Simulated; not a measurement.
# Scatterers in a linear Cu chain, part 2 of 5

Which defect blocks the current most, and in which spin?

DFT RPBE, plane waves, PAW; relaxation of a chain's period (the session's first sound run).

So far. Step 2 (Relaxation of atoms and period): The cell's length comes to 2.344 Å with no moment.

## Step 3: The perfect wire

This step: DFT RPBE, plane waves, PAW; channels and complex bands of a perfect chain.

At the relaxed period the Bloch states of the perfect chain are found at each energy: those that move forward count the open channels, and those that decay describe how a disturbance dies away inside the wire itself. An energy step of 0.035 eV is under the 0.039 eV that the program asks for its thermal average at 300 K.

File input.yaml:

```yaml
crystal:
  lattice:
    - [7.5, 0.0, 0.0]
    - [0.0, 7.5, 0.0]
    - [0.0, 0.0, 2.3442388202]
  atoms:
    - { symbol: Cu, position: [0.5, 0.5, 0.0] }
kpoints:
  mp_grid: { grid: [1, 1, 35] }
scf:
  occupations: { method: fermi_dirac, width: 0.05 }
hamiltonian:
  xc: rpbe
output:
  transmission:
    e_range: [-2, 2]
    de: 0.035
    kmesh: [1, 1]
    reduced_basis: true
    leads: [[0, 0]]
```

Command:

```sh
dft run input.yaml --threads 4 --pin off --max-ram 8192MiB --backend cpu --events-out ev --progress --plain --runs-dir out
```

Numbers of over 12 decimals in the logs are rounded to 6 here.

The program printed:

```text
[...]
Crystal: 1 atoms, lattice volume = 131.863 Å³
Basis set: ecut = 420 eV, 2551 PW (Γ)
Bands: 14, of which v1, the nominal top of the filled ones, is band 10 counted from 1 (9 counted from 0)
Symmetry: 16 space group operations
[...]
k-points: 18 of 35
[...]
SCF iter   1: F=—  HF=-6628.668567 eV  |F-HF|=—  |Δ(HF+E_count)|=         —  Δρ=5.85e-3  dr2=2.84e-2  ethr=1.77e-3  ⟨swp⟩=5.1  Hψ=1428  notcnv=0
[...]
SCF iter   6: F=-6628.669560 eV  HF=-6628.669560 eV  |F-HF|=5.88e-8  |Δ(HF+E_count)|=   5.58e-8  Δρ=8.62e-6  dr2=5.62e-8  ethr=5.26e-10  ⟨swp⟩=5.8  Hψ=930  notcnv=0
SCF 1 converged in 6 iterations: F = -6628.669560 eV  dr2 = 5.62e-8
[...]
transmission: 3 of 18 steps passed
transmission: 6 of 18 steps passed
[...]
transmission: 18 of 18 steps passed
SCF converged after 6 iterations
Free energy (F): -6628.669560 eV
[...]
Internal energy: -6628.654912 eV  (E = F + TS)
E sigma→0 (E₀):  -6628.662236 eV
Entropy (-TS):   -0.014648 eV (-14.648 meV/atom)
Fermi energy:    -3.182591 eV
[...]
--- Band table (eV; the first three rows and the last of 18) ---
  k-point 0: bands = [... 6 lower, -3.9801, -3.9771, -3.2682, -3.2682, -0.0192, -0.0192, 1.2439, 2.5859]
  k-point 1: bands = [... 6 lower, -3.9773, -3.9744, -3.2869, -3.2869, 0.0136, 0.0136, 1.2652, 2.6076]
  k-point 2: bands = [... 6 lower, -3.9692, -3.9664, -3.3407, -3.3407, 0.1100, 0.1100, 1.3292, 2.6728]
  k-point 17: bands = [... 6 lower, -3.6435, -3.6431, -3.3269, 0.7662, 3.4686, 6.4543, 6.4543, 7.5886]
--- Transmission ---
  basis      : 497 plane waves across, 3 finite elements along
  points     : 1, standing for a mesh of 1 x 1
  filling    : by the input's occupations and mesh, since the crystals that have channels conduct as metals do. If one of these is a semiconductor, that mesh has misplaced its level
  energies   : 115 from -2.000000 to 1.990000 eV about the Fermi level, 0.035000 eV apart; the leads are filled to 0.000000 eV, and channels, transmission and decay are at -0.005000 eV
  crystal 0  : Cu1, at the sites [0, 0], period 2.3442 Å: whole cells are its period
    offset         : up to 0.0000 Å between an atom of the period and one for which it stands
    filled         : 41.8 meV over the level at which it is neutral
    channels       : 1.000000e0 a spin
    conductance    : 1.4797e14 S/m² at 300 K; may be off by some 0.0 % by where its bands' edges are placed, 23.8 % from the distance to neutral
```

It took 8.3 s on 4 threads of Arm Neoverse V1, shared host; peak memory 0.43 GiB.

The column dr2 measures how far the density is from self-consistency, as an energy; F and HF (Harris–Foulkes) agree once it is small.

This step gave:

- energy at zero smearing: -6628.6622 eV
- channels at the energy nearest the Fermi level, one spin: 1
- conductance of the lead as this run defines it: 1.074 G₀
- band gap: 0 eV

Table of open channels of the lead, one spin by energy, zero at the Fermi level:

| energy (eV) | open channels of the lead, one spin |
| --- | --- |
| -2.0000 | 1 |
| -1.7550 | 1 |
| -1.5100 | 3 |
| -1.2650 | 3 |
| -0.9850 | 3 |
| -0.7400 | 6 |
| -0.4950 | 6 |
| -0.2500 | 4 |
| -0.0050 | 1 |
| 0.2400 | 1 |
| 0.4850 | 1 |
| 0.7650 | 1 |
| 1.0100 | 1 |
| 1.2550 | 1 |
| 1.5000 | 1 |
| 1.7450 | 1 |

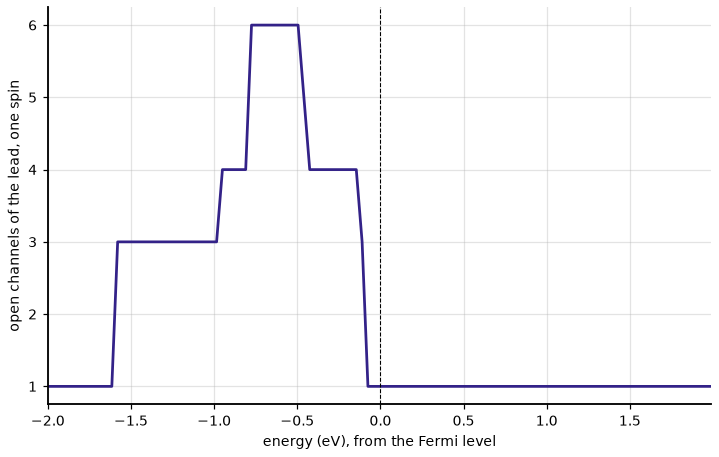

Open channels of the lead, one spin, plotted against energy.

The slowest values at each energy, most degenerate partners merged, listed up to 1.5 1/Å. The Im kz of the slowest decaying states by energy, zero at the Fermi level:

| energy (eV) | decay 1 (Å⁻¹) | decay 2 (Å⁻¹) | decay 3 (Å⁻¹) | decay 4 (Å⁻¹) |
| --- | --- | --- | --- | --- |
| -2.000 | 0.509 | 0.734 | 1.16 | 1.18 |
| -1.510 | 0.545 | 0.981 | 0.993 | 1.30 |
| -0.985 | 0.0617 | 0.583 | 0.591 | 1.24 |
| -0.495 | 1.18 | 1.23 | 1.34 | - |
| -0.005 | 0.155 | 0.256 | 0.854 | 0.854 |
| 0.485 | 0.362 | 0.538 | 1.05 | 1.11 |
| 1.010 | 0.43 | 0.704 | 0.978 | 1.12 |
| 1.500 | 0.437 | 0.812 | 0.904 | 1.09 |

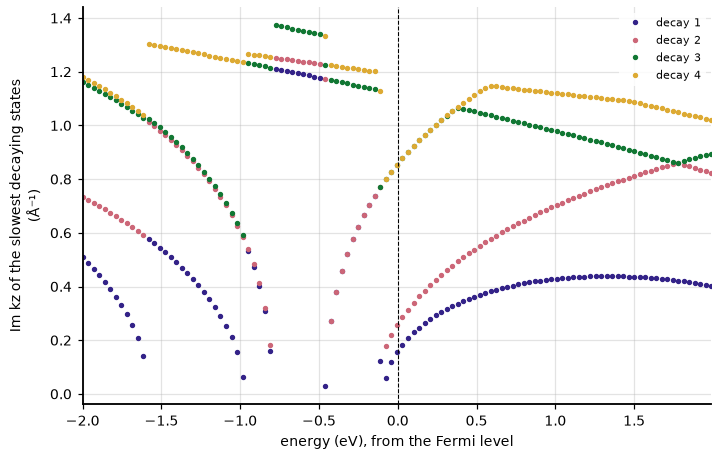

Im kz of the slowest decaying states, plotted against energy.

By hand: the program gives 1.4797 × 10^14 S/m² over the cell's cross-section of 56.25 Å² = 5.625 × 10^-19 m², so one cell conducts 8.323 × 10^-5 S. Divided by G0 = 2e²/h = 7.748 × 10^-5 S this is 1.07 G0, a resistance of 12.0 kΩ.

At the computed energy nearest the Fermi level there are 1 channel a spin, and the thermal average gives 1.07 G₀.

## Step 4: Relaxation of the scattering region, defect one Cu replaced by Mg

This step: DFT RPBE, plane waves, PAW; relaxation of a junction in a chain, ends held.

System of this step: linear Cu chain, one Cu replaced by Mg. The cell holds 13 atoms: 12 Cu and 1 Mg. Cell: a = 7.500 Å, b = 7.500 Å, c = 30.637 Å, α = 90.0°, β = 90.0°, γ = 90.0°. Regions: held atoms, 8 atoms (8 Cu); free atoms, 5 atoms (4 Cu and 1 Mg). Vacuum lies along a and b. The structure's axis is c.

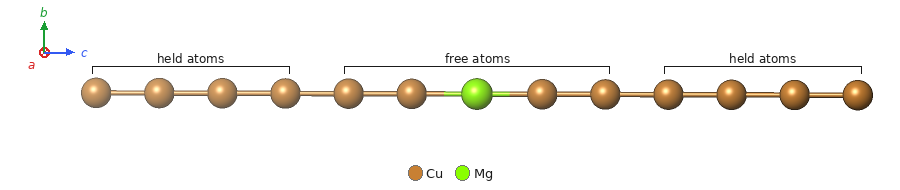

The cell of this step (copper orange, magnesium green).

5 atoms at the defect are free to relax, while 8 stay where the perfect chain has them, so that the ends still repeat as a lead.

File input.yaml:

```yaml
crystal:
  lattice:
    - [7.5, 0.0, 0.0]
    - [0.0, 7.5, 0.0]
    - [0.0, 0.0, 30.6371046627]
  atoms:
    - { symbol: Cu, position: [0.5, 0.5, 0.0] }
    - { symbol: Cu, position: [0.5, 0.5, 0.07651633] }
    - { symbol: Cu, position: [0.5, 0.5, 0.153032661] }
    - { symbol: Cu, position: [0.5, 0.5, 0.229548991] }
    - { symbol: Cu, position: [0.5, 0.5, 0.306065321] }
    - { symbol: Cu, position: [0.5, 0.5, 0.382581652] }
    - { symbol: Mg, position: [0.5, 0.5, 0.461741835] }
    - { symbol: Cu, position: [0.5, 0.5, 0.540902018] }
    - { symbol: Cu, position: [0.5, 0.5, 0.617418348] }
    - { symbol: Cu, position: [0.5, 0.5, 0.693934679] }
    - { symbol: Cu, position: [0.5, 0.5, 0.770451009] }
    - { symbol: Cu, position: [0.5, 0.5, 0.846967339] }
    - { symbol: Cu, position: [0.5, 0.5, 0.92348367] }
kpoints:
  mp_grid: { grid: [1, 1, 2] }
scf:
  occupations: { method: fermi_dirac, width: 0.05 }
hamiltonian:
  xc: rpbe
relax:
  constraints: [{ sites: [0, 1, 2, 3, 9, 10, 11, 12] }]
  f_tol: 0.03
  max_steps: 40
```

The program printed:

```text
[...]
Crystal: 13 atoms, lattice volume = 1723.337 Å³
Basis set: ecut = 420 eV, 33767 PW (Γ), exchange–correlation on 108×108×432 points (8 copies of the dense FFT grid, shifted against one another)
Bands: 143, of which v1, the nominal top of the filled ones, is band 119 counted from 1 (118 counted from 0)
Symmetry: 16 space group operations
[...]
k-points: 2
[...]
SCF iter   1: F=—  HF=-81470.305649 eV  |F-HF|=—  |Δ(HF+E_count)|=         —  Δρ=5.57e-3  dr2=4.64e-1  ethr=1.77e-3  ⟨swp⟩=9.0  Hψ=1304  notcnv=0  defer=2
[...]
SCF iter  10: F=-81470.309462 eV  HF=-81470.309477 eV  |F-HF|=1.56e-5  |Δ(HF+E_count)|=   3.86e-6  Δρ=2.32e-5  dr2=1.37e-5  ethr=9.45e-9  ⟨swp⟩=3.5  Hψ=731  notcnv=0
SCF 1 converged in 10 iterations: F = -81470.309462 eV  dr2 = 1.37e-5
[...]
relax step   1: F+E_penalty+E_count = -81470.30946150 eV  Δ(F+E_penalty+E_count) = +0.000e0 eV  max|allowed force component| = 1.813e-1 eV/Å  Δτ_max = 0.0000 Å  (10 SCF iters, dr2 threshold 2.25e-5 eV, accepted)
[...]
SCF iter   8: F=-81470.317763 eV  HF=-81470.317763 eV  |F-HF|=9.32e-7  |Δ(HF+E_count)|=   7.23e-7  Δρ=7.08e-6  dr2=1.04e-6  ethr=8.63e-10  ⟨swp⟩=3.0  Hψ=746  notcnv=0
SCF 2 converged in 8 iterations: F = -81470.317763 eV  dr2 = 1.04e-6
relax step   2: F+E_penalty+E_count = -81470.31776251 eV  Δ(F+E_penalty+E_count) = -8.301e-3 eV  max|allowed force component| = 8.922e-2 eV/Å  Δτ_max = 0.0180 Å  (8 SCF iters, dr2 threshold 2.05e-6 eV, accepted)
SCF iter   1: F=—  HF=-81470.321579 eV  |F-HF|=—  |Δ(HF+E_count)|=         —  Δρ=3.49e-4  dr2=1.67e-3  ethr=6.72e-6  ⟨swp⟩=4.0  Hψ=754  notcnv=0  defer=35
[...]
SCF iter  12: F=-81470.320937 eV  HF=-81470.320938 eV  |F-HF|=7.99e-8  |Δ(HF+E_count)|=   1.98e-7  Δρ=1.70e-6  dr2=5.34e-8  ethr=4.20e-11  ⟨swp⟩=3.0  Hψ=717  notcnv=0
SCF 3 converged in 12 iterations: F = -81470.320937 eV  dr2 = 5.34e-8
[...]
relax step   3: F+E_penalty+E_count = -81470.32093743 eV  Δ(F+E_penalty+E_count) = -3.175e-3 eV  max|allowed force component| = 3.704e-3 eV/Å  Δτ_max = 0.0195 Å  (12 SCF iters, accepted)
SCF converged after 12 iterations
Free energy (F): -81470.320937 eV
[...]
Internal energy: -81470.160528 eV  (E = F + TS)
E sigma→0 (E₀):  -81470.240733 eV
Entropy (-TS):   -0.160409 eV (-12.339 meV/atom)
Fermi energy:    -3.030122 eV
[...]
--- Forces (eV/Å), atoms counted from 1 ---
  atom   1  Cu     0.00000000    -0.00000000    -0.02146868
  atom   2  Cu     0.00000000     0.00000000     0.02403096
  atom   3  Cu    -0.00000000    -0.00000000    -0.04388819
  atom   4  Cu     0.00000000     0.00000000    -0.12349385
  atom   5  Cu    -0.00000000    -0.00000000    -0.00370410
  atom   6  Cu    -0.00000000    -0.00000000     0.00214354
  atom   7  Mg     0.00000000     0.00000000     0.00000000
  atom   8  Cu    -0.00000000    -0.00000000    -0.00214354
  atom   9  Cu    -0.00000000     0.00000000     0.00370410
  atom  10  Cu     0.00000000     0.00000000     0.12349385
  atom  11  Cu    -0.00000000    -0.00000000     0.04388819
  atom  12  Cu     0.00000000     0.00000000    -0.02403096
  atom  13  Cu     0.00000000    -0.00000000     0.02146868
  max |Σ_I F_I| component: 1.73e-17 eV/Å
--- Relaxed structure (3 steps of the walk, 3 accepted, 0 SCFs on fresh bases) ---
  F+E_penalty+E_count = -81470.32093743 eV   max|allowed force component| = 3.704e-3 eV/Å
  atoms:
    - { symbol: Cu, position: [0.5, 0.5, -1.5384614415747677e-10] }
    - { symbol: Cu, position: [0.5, 0.5, 0.076516] }
    - { symbol: Cu, position: [0.5, 0.5, 0.153033] }
    - { symbol: Cu, position: [0.5, 0.5, 0.229549] }
    - { symbol: Cu, position: [0.5, 0.5, 0.305007] }
    - { symbol: Cu, position: [0.5, 0.5, 0.381355] }
    - { symbol: Mg, position: [0.5, 0.5, 0.461742] }
    - { symbol: Cu, position: [0.5, 0.5, 0.542129] }
    - { symbol: Cu, position: [0.5, 0.5, 0.618477] }
    - { symbol: Cu, position: [0.5, 0.5, 0.693935] }
    - { symbol: Cu, position: [0.5, 0.5, 0.770451] }
    - { symbol: Cu, position: [0.5, 0.5, 0.846967] }
    - { symbol: Cu, position: [0.5, 0.5, 0.923484] }
```

The job ended after 31 s (4 threads; peak memory 2.4 GiB; 1.9 min of CPU time).

Step by step:

| step | energy less that of the first step (eV) | largest force component (eV/Å) |
| --- | --- | --- |
| 1 | 0.0000 | 0.1813 |
| 2 | -0.0083 | 0.0892 |
| 3 | -0.0115 | 0.0037 |

The run keeps the 16 symmetry operations that it works with, so distortions that break them were not tested.

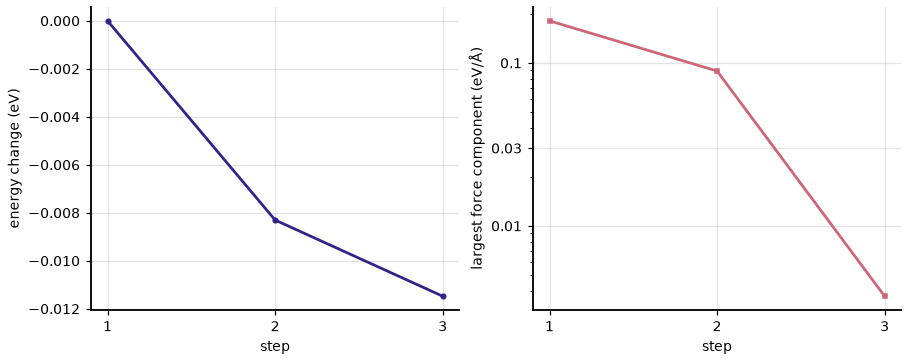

Energy and largest force along the relaxation.

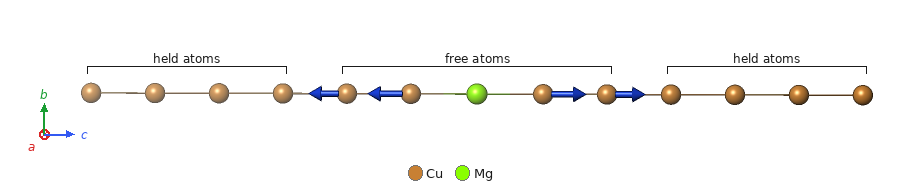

Displacements in the relaxation, exaggerated; the longest in the cell stands for 0.04 Å.

The atoms that moved most (Å):

| atom | dx | dy | dz | length |
| --- | --- | --- | --- | --- |
| Cu6 | 0.000 | 0.000 | -0.038 | 0.038 |
| Cu8 | 0.000 | 0.000 | 0.038 | 0.038 |
| Cu9 | 0.000 | 0.000 | 0.032 | 0.032 |
| Cu5 | 0.000 | 0.000 | -0.032 | 0.032 |

This step gave:

```
energy at zero smearing : -81470.2407 eV
```

The largest force component on a free atom ends at 0.004 eV/Å, under the limit of 0.03. Mg ends nearest to Cu at 2.46 Å and Cu at 2.46 Å.

[end of part 2 of 5]

[Logs are printed without paths, hosts, clocks, repeated set-up lines and the standing remarks that a program may print on its own settings, such as how far it seeks lower states.]

[Hosts, paths, dates, database ids (printed as entryN), source tags and the programs' standing remarks are cut or masked in the printed files.]
